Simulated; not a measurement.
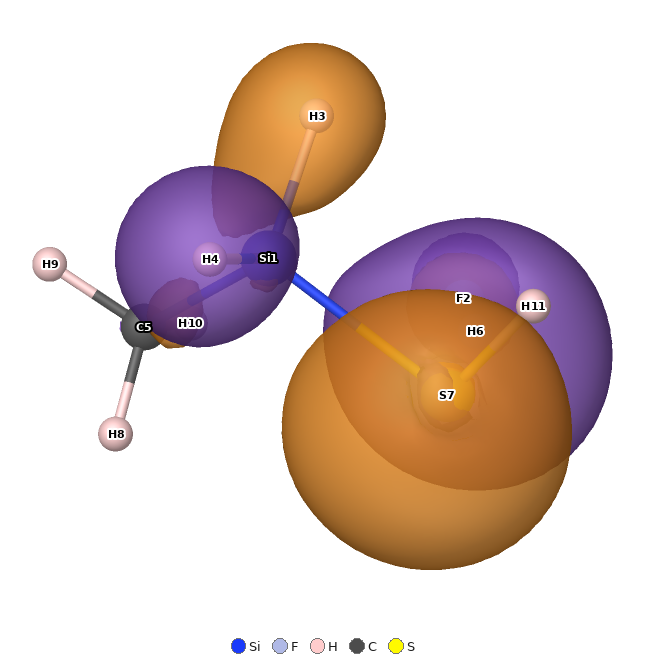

Figure 1: CH$_{6}$SSi···HF. The HOMO at ±0.08 Å⁻³ᐟ² (orange and purple are the two phases), seen from one side.

The product side of a reaction path; geometry: PBE0-D4/def2-TZVP.

Level of theory: RKS PBE0-D4/def2-TZVPP.

Input

```
crystal:
  periodic: [false, false, false]
  atoms:
    - {symbol: Si, position_ang: [-0.929061, 0.209598, -0.207843]}
    - {symbol: F, position_ang: [2.613834, 0.394611, -0.650616]}
    - {symbol: H, position_ang: [-0.754696, 0.438605, -1.663465]}
    - {symbol: H, position_ang: [-2.362986, 0.383404, 0.138720]}
    - {symbol: C, position_ang: [-0.270878, -1.438505, 0.340901]}
    - {symbol: H, position_ang: [1.988648, 0.920555, -0.187306]}
    - {symbol: S, position_ang: [0.232646, 1.705721, 0.847070]}
    - {symbol: H, position_ang: [-0.357731, -1.554656, 1.423491]}
    - {symbol: H, position_ang: [-0.835153, -2.244952, -0.133789]}
    - {symbol: H, position_ang: [0.779747, -1.534528, 0.059171]}
    - {symbol: H, position_ang: [-0.104271, 2.720247, 0.033767]}
basis:
  gaussian: {orbitals: def2-TZVPP}
hamiltonian: {xc: pbe0, dispersion: d4}
output: {orbitals: {seedname: orbitals}}
```

Run with:

```sh
dft run in.yaml --threads 4 --pin off --events-out ev --progress --plain --max-ram 9574MiB
```

Question: Describe this orbital and give its energy.

Answer: Its weight (Hirshfeld) is mainly on S7 (about 70 %) and Si1 (about 10 %); largely a lone pair of S7. Its energy is −8.06 eV.

The PBE0-D4/def2-TZVPP run behind this (11 atoms in its input) needed 2.1 s (wall time) on 4 threads of Arm Neoverse V2. The host was shared with other jobs. The program was a development build.
